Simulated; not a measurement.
# The pair Cl···CH₆Si, charge −1: a pair, distance and angle, part 2 of 2

Aim: map the energy of the pair Cl···CH₆Si, charge −1 over two coordinates, and find its wells, ridges and stiffness.

RKS B3LYP-D4/def2-SVPD. Earlier steps stand in the parts before.

**6. The run at (4.008 Å, 48°)**

File input.yaml:

```yaml
crystal:
  periodic: [false, false, false]
  atoms:
    - { symbol: Cl, position_ang: [2.64682, 1.397398, -3.190908] }
    - { symbol: C, position_ang: [0.138825, -0.527313, 1.298349] }
    - { symbol: Si, position_ang: [-0.05152, 0.195686, -0.481864] }
    - { symbol: H, position_ang: [-0.800842, -0.98703, 1.648923] }
    - { symbol: H, position_ang: [0.414855, 0.256301, 2.024315] }
    - { symbol: H, position_ang: [0.92152, -1.303966, 1.336181] }
    - { symbol: H, position_ang: [-0.419211, -0.972348, -1.32294] }
    - { symbol: H, position_ang: [1.282355, 0.768181, -0.797993] }
    - { symbol: H, position_ang: [-1.128415, 1.211745, -0.360089] }
total_charge: -1
basis:
  gaussian: { orbitals: def2-SVPD }
hamiltonian:
  xc: { name: B3LYP }
  dispersion: d4
output:
  forces: true
```

Launch:

```
> dft run input.yaml --threads 1 --pin off --max-ram 2560MiB --backend cpu --events-out ev --progress --plain --runs-dir out
```

What it wrote:

```text
Warning: RAYON_NUM_THREADS=1 ignored (pool sized by the plan → 1); use --threads N
Engine: dft, aarch64-unknown-linux-gnu
Functional definition: B3LYP
  parameter a0 = 0.2
  parameter ax = 0.72
  parameter ac = 0.81
  exchange = (1 - a0 - ax)*slater_x + ax*b88_x + a0*exact_x
  correlation = (1 - ac)*vwn_rpa_c + ac*lyp_c
1066 factors; their error is unknown
mean field evaluation 1: about -21528.9927 eV, gradient 3.0e1 eV
mean field evaluation 2: about -21527.7444 eV, gradient 3.6e1 eV
mean field evaluation 4: about -21531.3378 eV, gradient 6.1e-1 eV
mean field evaluation 8: about -21531.4420 eV, gradient 1.4e-1 eV
mean field -21531.44202018 eV, -791.2658997062 hartree, gradient 4.4e-5 eV, S^2 0.000000; 0 other end points of the search recorded, 0 dependent functions left out
the calculation of the forces begins
reference -21531.44230071 eV, -791.2659100154 hartree; 22, 22 occupied and 97, 97 virtual orbitals, 1066 factors
Total energy: -21531.67942847 eV, -791.2746242996 hartree
Atom 0 at     2.646820     1.397398    -3.190908 Å, force    -0.014863    -0.002934    -0.009017 eV/Å
Atom 1 at     0.138825    -0.527313     1.298349 Å, force    -0.245246    -0.012155    -0.095546 eV/Å
Atom 2 at    -0.051520     0.195686    -0.481864 Å, force     0.863425    -0.325671     1.076377 eV/Å
Atom 3 at    -0.800842    -0.987030     1.648923 Å, force     0.023583    -0.011997     0.044231 eV/Å
Atom 4 at     0.414855     0.256301     2.024315 Å, force    -0.002277    -0.006021    -0.076423 eV/Å
Atom 5 at     0.921520    -1.303966     1.336181 Å, force    -0.025228     0.065894    -0.068109 eV/Å
Atom 6 at    -0.419211    -0.972348    -1.322940 Å, force    -0.174116     0.125366    -0.266507 eV/Å
Atom 7 at     1.282355     0.768181    -0.797993 Å, force    -0.238496     0.088246    -0.319607 eV/Å
Atom 8 at    -1.128415     1.211745    -0.360089 Å, force    -0.186780     0.079273    -0.285399 eV/Å
Dipole moment:    -1.352911    -0.756273     1.749667 e Å
```

Run time: 4.6 s. Hardware: 1 thread of Arm Neoverse V1, shared host; peak memory 0.22 GiB.

On the map this point reads −0.16 eV.

**7. Grid point (3.139 Å, 0°)**

Changes to input.yaml since step 6:

```diff
@@ -3,3 +3,3 @@
   atoms:
-    - { symbol: Cl, position_ang: [2.64682, 1.397398, -3.190908] }
+    - { symbol: Cl, position_ang: [-0.360782, 1.371349, -3.375909] }
     - { symbol: C, position_ang: [0.138825, -0.527313, 1.298349] }
```

Launch:

```
> dft run input.yaml --threads 1 --pin off --max-ram 2560MiB --backend cpu --events-out ev --progress --plain --runs-dir out
```

What it wrote:

```text
Warning: RAYON_NUM_THREADS=1 ignored (pool sized by the plan → 1); use --threads N
Engine: dft, aarch64-unknown-linux-gnu
Functional definition: B3LYP
  parameter a0 = 0.2
  parameter ax = 0.72
  parameter ac = 0.81
  exchange = (1 - a0 - ax)*slater_x + ax*b88_x + a0*exact_x
  correlation = (1 - ac)*vwn_rpa_c + ac*lyp_c
1066 factors; their error is unknown
mean field evaluation 1: about -21529.2465 eV, gradient 3.0e1 eV
mean field evaluation 2: about -21528.2439 eV, gradient 3.5e1 eV
mean field evaluation 4: about -21531.5309 eV, gradient 5.1e-1 eV
mean field evaluation 8: about -21531.6333 eV, gradient 1.3e-1 eV
mean field -21531.63328983 eV, -791.2729287359 hartree, gradient 3.2e-5 eV, S^2 0.000000; 0 other end points of the search recorded, 0 dependent functions left out
the calculation of the forces begins
reference -21531.63357342 eV, -791.2729391578 hartree; 22, 22 occupied and 97, 97 virtual orbitals, 1066 factors
Total energy: -21531.90925908 eV, -791.2830704189 hartree
Atom 0 at    -0.360782     1.371349    -3.375909 Å, force     0.002962    -0.011516     0.028139 eV/Å
Atom 1 at     0.138825    -0.527313     1.298349 Å, force    -0.000442     0.002055    -0.004704 eV/Å
Atom 2 at    -0.051520     0.195686    -0.481864 Å, force     0.003534    -0.010813     0.028659 eV/Å
Atom 3 at    -0.800842    -0.987030     1.648923 Å, force     0.001657     0.000950    -0.001330 eV/Å
Atom 4 at     0.414855     0.256301     2.024315 Å, force    -0.000881    -0.001155    -0.003265 eV/Å
Atom 5 at     0.921520    -1.303966     1.336181 Å, force    -0.001780     0.001738    -0.001072 eV/Å
Atom 6 at    -0.419211    -0.972348    -1.322940 Å, force    -0.000419     0.011183    -0.013522 eV/Å
Atom 7 at     1.282355     0.768181    -0.797993 Å, force    -0.006869     0.004623    -0.015645 eV/Å
Atom 8 at    -1.128415     1.211745    -0.360089 Å, force     0.002238     0.002934    -0.017260 eV/Å
Dipole moment:     0.168356    -0.639964     1.575385 e Å
```

Wall time 4.4 s (1 thread of Arm Neoverse V1, shared host); peak memory 0.22 GiB.

Energy on the map's scale: −0.39 eV.

**8. Grid point (2.608 Å, −48°)**

Changes to input.yaml since step 7:

```diff
@@ -3,3 +3,3 @@
   atoms:
-    - { symbol: Cl, position_ang: [-0.360782, 1.371349, -3.375909] }
+    - { symbol: Cl, position_ang: [-2.151187, 0.720927, -1.936918] }
     - { symbol: C, position_ang: [0.138825, -0.527313, 1.298349] }
```

Launch:

```
> dft run input.yaml --threads 1 --pin off --max-ram 2560MiB --backend cpu --events-out ev --progress --plain --runs-dir out
```

What it wrote:

```text
Warning: RAYON_NUM_THREADS=1 ignored (pool sized by the plan → 1); use --threads N
Engine: dft, aarch64-unknown-linux-gnu
Functional definition: B3LYP
  parameter a0 = 0.2
  parameter ax = 0.72
  parameter ac = 0.81
  exchange = (1 - a0 - ax)*slater_x + ax*b88_x + a0*exact_x
  correlation = (1 - ac)*vwn_rpa_c + ac*lyp_c
1066 factors; their error is unknown
mean field evaluation 1: about -21527.9564 eV, gradient 3.0e1 eV
mean field evaluation 2: about -21526.7889 eV, gradient 3.6e1 eV
mean field evaluation 4: about -21530.1644 eV, gradient 7.9e-1 eV
mean field evaluation 8: about -21530.2705 eV, gradient 1.4e-1 eV
mean field evaluation 16: about -21530.2705 eV, gradient 1.1e-5 eV
mean field -21530.27054980 eV, -791.2228489637 hartree, gradient 1.1e-5 eV, S^2 0.000000; 0 other end points of the search recorded, 0 dependent functions left out
the calculation of the forces begins
reference -21530.27082856 eV, -791.2228592080 hartree; 22, 22 occupied and 97, 97 virtual orbitals, 1066 factors
Total energy: -21530.57442391 eV, -791.2340161312 hartree
Atom 0 at    -2.151187     0.720927    -1.936918 Å, force    -2.416824     0.102633    -2.623618 eV/Å
Atom 1 at     0.138825    -0.527313     1.298349 Å, force     0.418387    -0.226080     0.029375 eV/Å
Atom 2 at    -0.051520     0.195686    -0.481864 Å, force    -0.550461    -0.125038     1.432069 eV/Å
Atom 3 at    -0.800842    -0.987030     1.648923 Å, force    -0.010381     0.050338    -0.104670 eV/Å
Atom 4 at     0.414855     0.256301     2.024315 Å, force    -0.014145     0.033746    -0.021969 eV/Å
Atom 5 at     0.921520    -1.303966     1.336181 Å, force     0.036185    -0.119317     0.127672 eV/Å
Atom 6 at    -0.419211    -0.972348    -1.322940 Å, force     0.723008    -0.252353     0.080174 eV/Å
Atom 7 at     1.282355     0.768181    -0.797993 Å, force     0.380419     0.040025    -0.330718 eV/Å
Atom 8 at    -1.128415     1.211745    -0.360089 Å, force     1.433813     0.496046     1.411684 eV/Å
Dipole moment:     0.707708    -0.281670     0.729107 e Å
```

Run time: 5 s. Hardware: 1 thread of Arm Neoverse V1, shared host; peak memory 0.22 GiB.

On the map this point reads 0.95 eV.

**9. Energy over the grid**

121 points were computed. Energies in eV, from the ion and the molecule far apart, frozen as in the relaxed pair, each in its own basis (no counterpoise correction):

```
turn of Cl1 about Si3 (°) ↓, distance Si3···Cl1 (Å) →  2.608  2.664  2.756  2.868  2.997  3.139  3.293  3.458  3.633  3.816  4.008
                                                  120   2.33   2.00   1.54   1.08   0.68   0.36   0.12  −0.04  −0.14  −0.20  −0.22
                                                   96   2.35   1.97   1.44   0.94   0.54   0.23   0.03  −0.10  −0.17  −0.20  −0.20
                                                   72   3.79   3.15   2.32   1.58   0.98   0.53   0.22   0.03  −0.09  −0.14  −0.16
                                                   48   2.17   1.83   1.36   0.91   0.55   0.27   0.07  −0.05  −0.12  −0.15  −0.16
                                                   24   0.38   0.26   0.11  −0.03  −0.14  −0.21  −0.24  −0.25  −0.25  −0.23  −0.21
                                                    0  −0.18  −0.23  −0.30  −0.35  −0.38  −0.39  −0.37  −0.35  −0.31  −0.28  −0.24
                                                  −24   0.21   0.12  −0.01  −0.12  −0.20  −0.25  −0.27  −0.27  −0.26  −0.24  −0.21
                                                  −48   0.95   0.77   0.52   0.30   0.11  −0.02  −0.11  −0.16  −0.18  −0.18  −0.17
                                                  −72   1.09   0.89   0.62   0.36   0.15   0.00  −0.10  −0.16  −0.19  −0.19  −0.18
                                                  −96   0.65   0.49   0.28   0.09  −0.07  −0.17  −0.24  −0.27  −0.27  −0.26  −0.24
                                                 −120   2.36   2.06   1.61   1.16   0.74   0.40   0.13  −0.06  −0.18  −0.24  −0.27
```

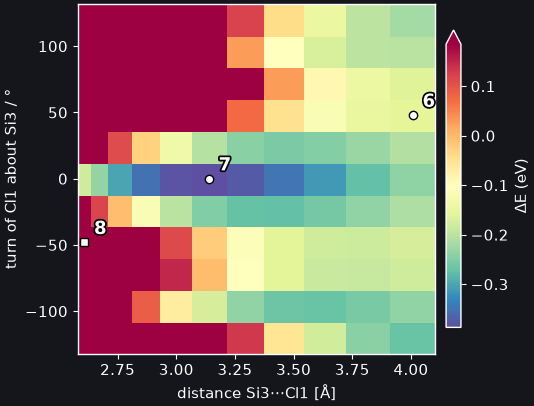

The map; numbers mark the steps of this session that print a point's run. In the figure: one coloured cell a grid point, one colour for all values above the top of the scale.

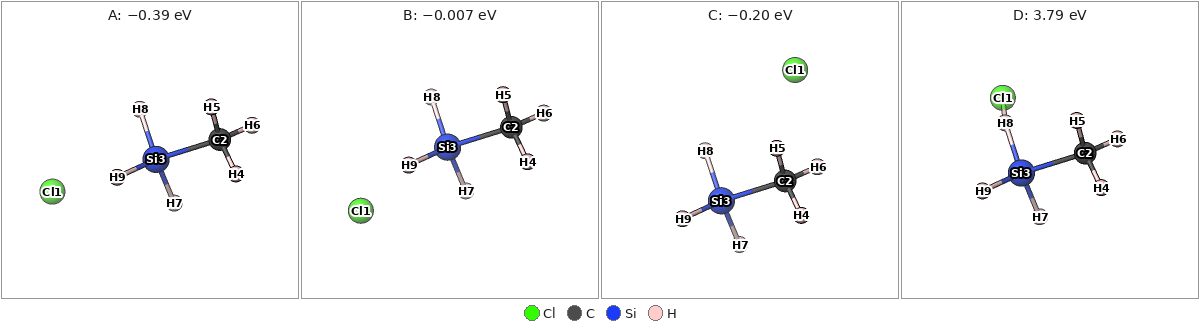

Structures on the grid, at one scale: A at (3.139 Å, 0°); B at (2.756 Å, −24°); C at (3.816 Å, 120°); D at (2.608 Å, 72°).

On the same grid, largest force on an atom (eV/Å):

```tsv
turn of Cl1 about Si3 (°) ↓, distance Si3···Cl1 (Å) →	2.608	2.664	2.756	2.868	2.997	3.139	3.293	3.458	3.633	3.816	4.008
120	6.9	6.2	5.1	4.0	3.0	2.2	2.2	2.3	2.3	2.3	2.3
96	7.8	6.7	5.2	3.9	2.7	1.7	1.4	1.6	1.7	1.8	1.8
72	12.7	10.6	7.9	5.7	3.9	2.5	1.6	1.5	1.5	1.6	1.6
48	6.9	6.0	4.8	3.5	2.5	1.7	1.6	1.5	1.5	1.4	1.4
24	2.5	2.1	1.7	1.2	1.0	1.0	0.9	0.9	0.9	1.0	1.0
0	1.1	0.9	0.6	0.3	0.1	0.0	0.2	0.3	0.5	0.6	0.7
−24	2.0	1.7	1.3	0.9	0.9	0.9	0.8	0.8	0.9	0.9	1.0
−48	3.6	3.1	2.4	1.8	1.4	1.4	1.3	1.3	1.3	1.3	1.3
−72	4.0	3.5	2.8	2.0	1.5	1.5	1.6	1.6	1.6	1.6	1.6
−96	3.1	2.7	2.1	1.8	1.9	2.0	2.0	2.0	2.0	2.0	1.9
−120	7.9	7.2	6.1	4.9	3.7	2.7	2.5	2.5	2.4	2.4	2.3
```

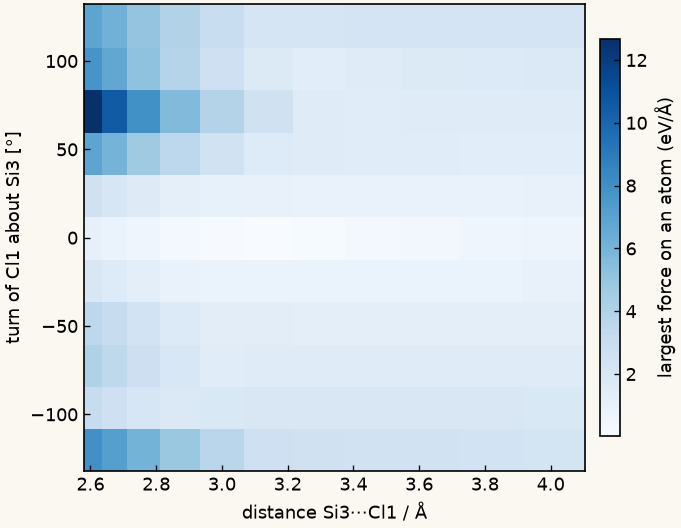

The largest force on an atom over the grid. The picture shows one coloured cell a grid point.

**10. Summary of results**

This closing draws on all 2 parts.

```
                       quantity                                                                    value
                   lowest point                                                  (3.139 Å, 0°), −0.39 eV
         highest computed point                                 (2.608 Å, 72°), 4.17 eV above the lowest
largest force on an atom (eV/Å)  0.0 at (3.139 Å, 0°) to 12.7 at (2.608 Å, 72°); 0.0 at the lowest point
        time for the whole task                                          11 min on 1 thread, shared host
```

In words: The lowest computed point is at (3.139 Å, 0°), −0.39 eV from the ion and the molecule far apart, frozen as in the relaxed pair, each in its own basis (no counterpoise correction). The grid is coarse, so the lowest point of the scanned range may lie between grid points; coordinates that were held can hide deeper minima. The highest computed point, (2.608 Å, 72°), lies 4.17 eV above the lowest. Between some neighbouring points the energy changes steeply, from close contacts of the rigid frames or a change of state; the map doesn't tell which. No counterpoise correction was made, so wells between separate parts tend to come out somewhat too deep.
